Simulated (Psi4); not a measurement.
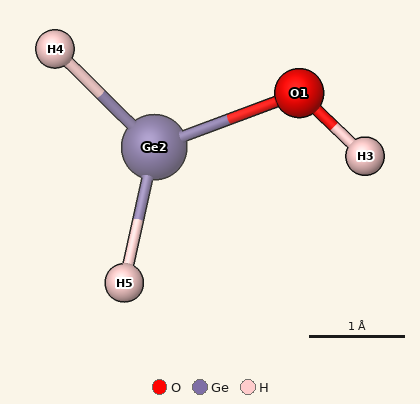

**Figure 1.** The input geometry (ball-and-stick view, seen on its broad side; atoms are numbered from 1 in the order of the input). Sticks mark near contacts. Bond lengths as drawn: Ge–H 1.55 to 1.56 Å, Ge–O 1.79 Å and H–O 0.96 Å.

Energy and gradient calculation, with input and output: GeH3O

System: GeH3O, multiplicity 2.
Method: PBE0/def2-SVPD, UKS (Psi4 1.11).

The geometry comes from this level: PBE0-D4/def2-TZVP.

### Input (geh3o.py)
```python
import psi4

psi4.set_memory(1600000000)
psi4.set_num_threads(1)
psi4.core.set_output_file('output.dat', False)

m = psi4.geometry("""
0 2
O      0.355500    -1.075800     0.460700
Ge    -0.520100     0.416100     0.017700
H      1.097400    -0.907600     1.046500
H     -1.396800    -0.014400    -1.180300
H      0.513900     1.508000    -0.385900
symmetry c1
""")

options = {'basis': 'def2-SVPD', 'reference': 'uks', 'scf_type': 'df'}
psi4.set_options(options)

E, wfn = psi4.gradient('pbe0', return_wfn=True)
print('gradient / Eh bohr^-1')
print(E.np.round(6))
print(f'energy = {wfn.energy():.10f} Eh')
```

Command:
```bash
python geh3o.py
```

### What the program printed
```
gradient() will perform analytic gradient computation.

   => Loading Basis Set <=

    Name: DEF2-SVPD
    Role: ORBITAL
    Keyword: BASIS

         ---------------------------------------------------------
                                   SCF
                              UKS Reference
                        1 Threads,   1525 MiB Core
         ---------------------------------------------------------

  ==> Geometry <==

    Molecular point group: c1
    Full point group: C1

    Geometry (in Angstrom), charge = 0, multiplicity = 2:

       Center              X                  Y                   Z               Mass
    ------------   -----------------  -----------------  -----------------  -----------------
         O            0.705663389181    -1.227961870034     0.372970999708    15.994914619570
         GE          -0.169936610819     0.263938129966    -0.070029000292    73.921177761000
         H            1.447563389181    -1.059761870034     0.958770999708     1.007825032230
         H           -1.046636610819    -0.166561870034    -1.268029000292     1.007825032230
         H            0.864063389181     1.355838129966    -0.473629000292     1.007825032230

  Running in c1 symmetry.

  Rotational constants: A =      3.29189  B =      0.35340  C =      0.33318 [cm^-1]
  Rotational constants: A =  98688.34796  B =  10594.76541  C =   9988.43755 [MHz]
  Nuclear repulsion =  113.083763680620223

  Charge       = 0
  Multiplicity = 2
  Electrons    = 43
  Nalpha       = 22
  Nbeta        = 21

  ==> Algorithm <==

  SCF Algorithm Type is DF.
  DIIS enabled.
  MOM disabled.
  Fractional occupation disabled.
  Guess Type is SAD.
  Energy threshold   = 1.00e-08
  Density threshold  = 1.00e-08
  Integral threshold = 1.00e-12

  ==> Primary Basis <==

  Basis Set: DEF2-SVPD
    Blend: DEF2-SVPD
    Number of shells: 35
    Number of basis functions: 85
    Number of Cartesian functions: 91
    Spherical Harmonics?: true
    Max angular momentum: 2

  ==> DFT Potential <==

   => LibXC <=

    Version 7.1.2

   => Composite Functional: PBE0 <=

    PBE0 Hyb-GGA Exchange-Correlation Functional

    Deriv               =              1
    GGA                 =           TRUE
    Meta                =          FALSE

    Exchange Hybrid     =           TRUE
    MP2 Hybrid          =          FALSE

   => Exchange Functionals <=

    0.7500   Perdew, Burke & Ernzerhof

   => Exact (HF) Exchange <=

    0.2500               HF

   => Correlation Functionals <=

    1.0000   Perdew, Burke & Ernzerhof

   => LibXC Density Thresholds  <==

    XC_HYB_GGA_XC_PBEH:  1.00E-15

   => Molecular Quadrature <=

    Radial Scheme          =       TREUTLER
    Pruning Scheme         =           NONE
    Nuclear Scheme         =       TREUTLER

    Blocking Scheme        =         OCTREE
    BS radius alpha        =              1
    Pruning alpha          =              1
    Radial Points          =             75
    Spherical Points       =            302
    Total Points           =         109841
    Total Blocks           =            867
    Max Points             =            256
    Max Functions          =             84
    Weights Tolerance      =       1.00E-15

   => Loading Basis Set <=

    Name: (DEF2-SVPD AUX)
    Role: JKFIT
    Keyword: DF_BASIS_SCF

  ==> Integral Setup <==

  DFHelper Memory: AOs need 0.024 GiB; user supplied 0.879 GiB.
  SCF_SUBTYPE=INCORE selected. In-core MEM_DF algorithm will be used.
  Using in-core AOs.

  ==> MemDFJK: Density-Fitted J/K Matrices <==

    J tasked:                   Yes
    K tasked:                   Yes
    wK tasked:                   No
    Memory [MiB]:               900
    Algorithm:                 Core
    Schwarz Cutoff:           1E-12
    Mask sparsity (%):       0.1384
    Fitting Condition:        1E-10

   => Auxiliary Basis Set <=

  Basis Set: (DEF2-SVPD AUX)
    Blend: DEF2-UNIVERSAL-JKFIT
    Number of shells: 103
    Number of basis functions: 397
    Number of Cartesian functions: 524
    Spherical Harmonics?: true
    Max angular momentum: 5

  Cached 100.0% of DFT collocation blocks in 0.238 [GiB].

  Minimum eigenvalue in the overlap matrix is 1.0439207352E-03.
  Reciprocal condition number of the overlap matrix is 1.6429256397E-04.
    Using symmetric orthogonalization.

  ==> Pre-Iterations <==

  SCF Guess: Superposition of Atomic Densities via on-the-fly atomic UHF (no occupation information).

   -------------------------
    Irrep   Nso     Nmo
   -------------------------
     A         85      85
   -------------------------
    Total      85      85
   -------------------------

  ==> Iterations <==

                           Total Energy        Delta E     RMS |[F,P]|

   @DF-UKS iter SAD: -2149.79473033778231   -2.14979e+03   0.00000e+00
   @DF-UKS iter   1: -2151.99157563661947   -2.19685e+00   2.83162e-02 DIIS/ADIIS
   @DF-UKS iter   2: -2150.17000094577588    1.82157e+00   5.13849e-02 DIIS/ADIIS
   @DF-UKS iter   3: -2153.32279559193648   -3.15279e+00   3.69928e-03 DIIS/ADIIS
   @DF-UKS iter   4: -2153.34272508176991   -1.99295e-02   2.30453e-04 DIIS/ADIIS
   @DF-UKS iter   5: -2153.34277812649498   -5.30447e-05   2.50429e-04 DIIS/ADIIS
   @DF-UKS iter   6: -2153.34294561796924   -1.67491e-04   2.89015e-05 DIIS
   @DF-UKS iter   7: -2153.34295034344723   -4.72548e-06   7.36466e-06 DIIS
   @DF-UKS iter   8: -2153.34295076251192   -4.19065e-07   1.92093e-06 DIIS
   @DF-UKS iter   9: -2153.34295079811591   -3.56040e-08   5.20208e-07 DIIS
   @DF-UKS iter  10: -2153.34295080068068   -2.56478e-09   1.26029e-07 DIIS
   @DF-UKS iter  11: -2153.34295080083484   -1.54159e-10   4.69127e-08 DIIS
   @DF-UKS iter  12: -2153.34295080085121   -1.63709e-11   1.45411e-08 DIIS
   @DF-UKS iter  13: -2153.34295080085394   -2.72848e-12   3.51650e-09 DIIS
  Energy and wave function converged.

  ==> Post-Iterations <==

   Electrons on quadrature grid:
      Nalpha   =   22.0000019756 ; deviation = 1.976e-06
      Nbeta    =   21.0000021623 ; deviation = 2.162e-06
      Ntotal   =   43.0000041379 ; deviation = 4.138e-06

   @Spin Contamination Metric:   2.080369828E-03
   @S^2 Expected:                7.500000000E-01
   @S^2 Observed:                7.520803698E-01
   @S   Expected:                5.000000000E-01
   @S   Observed:                5.000000000E-01

    Orbital Energies [Eh]
    ---------------------

    Alpha Occupied:

       1A   -399.077508     2A    -49.916561     3A    -44.411922
       4A    -44.410678     5A    -44.410138     6A    -19.227820
       7A     -6.301184     8A     -4.460052     9A     -4.457625
      10A     -4.455104    11A     -1.259741    12A     -1.254409
      13A     -1.252770    14A     -1.251305    15A     -1.250660
      16A     -1.008137    17A     -0.584388    18A     -0.480053
      19A     -0.392113    20A     -0.371484    21A     -0.344313
      22A     -0.225798

    Alpha Virtual:

      23A     -0.009751    24A      0.017991    25A      0.048367
      26A      0.057259    27A      0.075642    28A      0.113460
      29A      0.118130    30A      0.127609    31A      0.130728
      32A      0.163611    33A      0.178292    34A      0.191783
      35A      0.218575    36A      0.224159    37A      0.235087
      38A      0.270609    39A      0.277777    40A      0.290641
      41A      0.328357    42A      0.347674    43A      0.354038
      44A      0.368308    45A      0.394315    46A      0.416119
      47A      0.464450    48A      0.487092    49A      0.527383
      50A      0.545518    51A      0.552831    52A      0.596312
      53A      0.639558    54A      0.660419    55A      0.723671
      56A      0.726240    57A      0.744295    58A      0.778281
      59A      0.824344    60A      0.965364    61A      0.994540
      62A      1.098961    63A      1.229981    64A      1.329611
      65A      1.600684    66A      1.647359    67A      1.666011
      68A      1.752616    69A      1.776678    70A      1.824405
      71A      1.835025    72A      1.927860    73A      1.970947
      74A      2.086297    75A      2.286387    76A      2.512718
      77A      2.544310    78A      2.588377    79A      2.616736
      80A      2.735521    81A      2.846033    82A      2.965301
      83A      3.032685    84A      3.132041    85A      3.886904

    Beta Occupied:

       1A   -399.076180     2A    -49.915944     3A    -44.410304
       4A    -44.409967     5A    -44.409756     6A    -19.224258
       7A     -6.298900     8A     -4.457000     9A     -4.454712
      10A     -4.454303    11A     -1.257447    12A     -1.251190
      13A     -1.250260    14A     -1.248463    15A     -1.247951
      16A     -1.000322    17A     -0.569597    18A     -0.468668
      19A     -0.380727    20A     -0.351058    21A     -0.333171

    Beta Virtual:

      22A     -0.099733    23A     -0.000643    24A      0.027094
      25A      0.063909    26A      0.071422    27A      0.088046
      28A      0.119333    29A      0.123594    30A      0.135864
      31A      0.146966    32A      0.170226    33A      0.188156
      34A      0.201462    35A      0.226972    36A      0.232087
      37A      0.247276    38A      0.277593    39A      0.287588
      40A      0.300920    41A      0.334363    42A      0.359591
      43A      0.363183    44A      0.376727    45A      0.404426
      46A      0.419702    47A      0.481985    48A      0.494406
      49A      0.533713    50A      0.550006    51A      0.565560
      52A      0.608099    53A      0.645664    54A      0.683673
      55A      0.735922    56A      0.745017    57A      0.752093
      58A      0.793610    59A      0.833851    60A      0.974658
      61A      1.008706    62A      1.104882    63A      1.239872
      64A      1.333917    65A      1.605830    66A      1.658119
      67A      1.674662    68A      1.760522    69A      1.779863
      70A      1.834875    71A      1.845009    72A      1.939486
      73A      1.976109    74A      2.097029    75A      2.289543
      76A      2.522758    77A      2.557188    78A      2.601116
      79A      2.631283    80A      2.743876    81A      2.855292
      82A      2.972103    83A      3.039213    84A      3.137696
      85A      3.889459

    Final Occupation by Irrep:
              A
    DOCC [    21 ]
    SOCC [     1 ]
    NA   [    22 ]
    NB   [    21 ]

  @DF-UKS Final Energy: -2153.34295080085394

   => Energetics <=

    Nuclear Repulsion Energy =            113.0837636806202227
    One-Electron Energy =               -3224.8372450585652587
    Two-Electron Energy =                1025.1352457917778338
    DFT Exchange-Correlation Energy =     -66.7247152146871656
    Empirical Dispersion Energy =           0.0000000000000000
    VV10 Nonlocal Energy =                  0.0000000000000000
    Total Energy =                      -2153.3429508008539415

  UHF NO Occupations:
  HONO-2 :   20  A 1.9998354
  HONO-1 :   21  A 1.9993293
  HONO-0 :   22  A 1.0000000
  LUNO+0 :   23  A 0.0006707
  LUNO+1 :   24  A 0.0001646
  LUNO+2 :   25  A 0.0001115
  LUNO+3 :   26  A 0.0000499

Computation Completed

Properties will be evaluated at   0.000000,   0.000000,   0.000000 [a0]

Properties computed using the SCF density matrix

 Multipole Moments:

 ------------------------------------------------------------------------------------
     Multipole            Electronic (a.u.)      Nuclear  (a.u.)        Total (a.u.)
 ------------------------------------------------------------------------------------

 L = 1.  Multiply by 2.5417464519 to convert [e a0] to [Debye]
 Dipole X            :         -2.5773737            2.7822924            0.2049188
 Dipole Y            :          2.8319951           -2.3586813            0.4733137
 Dipole Z            :          0.2771340           -0.0756779            0.2014561
 Magnitude           :                                                    0.5537167

 ------------------------------------------------------------------------------------

	total time  =          8 seconds =       0.13 minutes

         ------------------------------------------------------------
                                   SCF GRAD
         ------------------------------------------------------------

  ==> Geometry <==

    Molecular point group: c1
    Full point group: C1

    Geometry (in Angstrom), charge = 0, multiplicity = 2:

       Center              X                  Y                   Z               Mass
    ------------   -----------------  -----------------  -----------------  -----------------
         O            0.705663389181    -1.227961870034     0.372970999708    15.994914619570
         GE          -0.169936610819     0.263938129966    -0.070029000292    73.921177761000
         H            1.447563389181    -1.059761870034     0.958770999708     1.007825032230
         H           -1.046636610819    -0.166561870034    -1.268029000292     1.007825032230
         H            0.864063389181     1.355838129966    -0.473629000292     1.007825032230

  Nuclear repulsion =  113.083763680620223

  ==> Basis Set <==

  Basis Set: DEF2-SVPD
    Blend: DEF2-SVPD
    Number of shells: 35
    Number of basis functions: 85
    Number of Cartesian functions: 91
    Spherical Harmonics?: true
    Max angular momentum: 2

  ==> DFJKGrad: Density-Fitted SCF Gradients <==

    Gradient:                    1
    J tasked:                  Yes
    K tasked:                  Yes
    wK tasked:                  No
    Integrals threads:           1
    Memory [MiB]:             1144
    Schwarz Cutoff:          1E-12
    Fitting Condition:       1E-10

   => Auxiliary Basis Set <=

  Basis Set: (DEF2-SVPD AUX)
    Blend: DEF2-UNIVERSAL-JKFIT
    Number of shells: 103
    Number of basis functions: 397
    Number of Cartesian functions: 524
    Spherical Harmonics?: true
    Max angular momentum: 5

  ==> DFT Potential <==

   => LibXC <=

    Version 7.1.2

   => Composite Functional: PBE0 <=

    PBE0 Hyb-GGA Exchange-Correlation Functional

    Deriv               =              1
    GGA                 =           TRUE
    Meta                =          FALSE

    Exchange Hybrid     =           TRUE
    MP2 Hybrid          =          FALSE

   => Exchange Functionals <=

    0.7500   Perdew, Burke & Ernzerhof

   => Exact (HF) Exchange <=

    0.2500               HF

   => Correlation Functionals <=

    1.0000   Perdew, Burke & Ernzerhof

   => LibXC Density Thresholds  <==

    XC_HYB_GGA_XC_PBEH:  1.00E-15

   => Molecular Quadrature <=

    Radial Scheme          =       TREUTLER
    Pruning Scheme         =           NONE
    Nuclear Scheme         =       TREUTLER

    Blocking Scheme        =         OCTREE
    BS radius alpha        =              1
    Pruning alpha          =              1
    Radial Points          =             75
    Spherical Points       =            302
    Total Points           =         109841
    Total Blocks           =            867
    Max Points             =            256
    Max Functions          =             84
    Weights Tolerance      =       1.00E-15

  -Total Gradient:
     Atom            X                  Y                   Z
    ------   -----------------  -----------------  -----------------
       1       -0.002149245066     0.003563168396    -0.000554083103
       2        0.004252179355    -0.005413601611     0.002009717857
       3       -0.001922204554     0.001437308754    -0.001439092237
       4        0.000059718200     0.000166869200     0.000057333506
       5       -0.000208969627     0.000196092929    -0.000007509932

	total time  =          2 seconds =       0.03 minutes
```

### Standard output
```
gradient / Eh bohr^-1
[[-2.149e-03  3.563e-03 -5.540e-04]
 [ 4.252e-03 -5.414e-03  2.010e-03]
 [-1.922e-03  1.437e-03 -1.439e-03]
 [ 6.000e-05  1.670e-04  5.700e-05]
 [-2.090e-04  1.960e-04 -8.000e-06]]
energy = -2153.3429508009 Eh
```

### Summary

| quantity | value |
| --- | --- |
| outcome | converged |
| total energy | −2153.342951 hartree |
| basis functions | 85 |
| largest force | 0.369 eV/Å |
| ⟨S²⟩ | 0.752 |
| dipole moment | 1.41 D |
| hardware | 1 thread of Intel Xeon @ 2.50GHz (Skylake/Cascade Lake), 64 GiB of memory available, shared host |
| wall time | 12 s |
| peak memory | 0.48 GiB |
